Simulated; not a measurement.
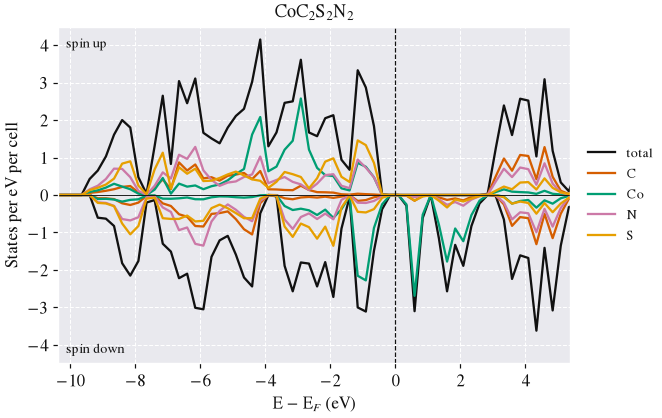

Density of states. Energies are counted from the Fermi level. The partial curves are projected on Löwdin-orthogonalised atomic shells. Spin-down states are drawn negative.

System: CoC₂S₂N₂, space group P1, 7 atoms in the cell; a = 3.59 Å, b = 5.47 Å, c = 5.85 Å, α = 75.84°, β = 89.87°, γ = 106.89°.

Method: DFT with r2SCAN, PAW plane waves, spin-polarised, 5×4×3 k mesh, 500 eV cutoff, Fermi-Dirac smearing of 0.1 eV.

Question: Metal or insulator, going by the density of states?

Answer: There is a gap; over the k points computed it is 0.77 eV.

Question: Is the cell magnetic? Give the net moment.

Answer: The two spin channels differ: the cell has a net moment of 3.0 μB, with spin up in the majority.

Gaps of Fe, Co and Ni magnets come out somewhat low on these PAW datasets.

Time and hardware: the run behind this (7 atoms in its input) took 67 s on one thread of AMD EPYC 9R14 (Zen 4). The host was shared, and the program was a development build.
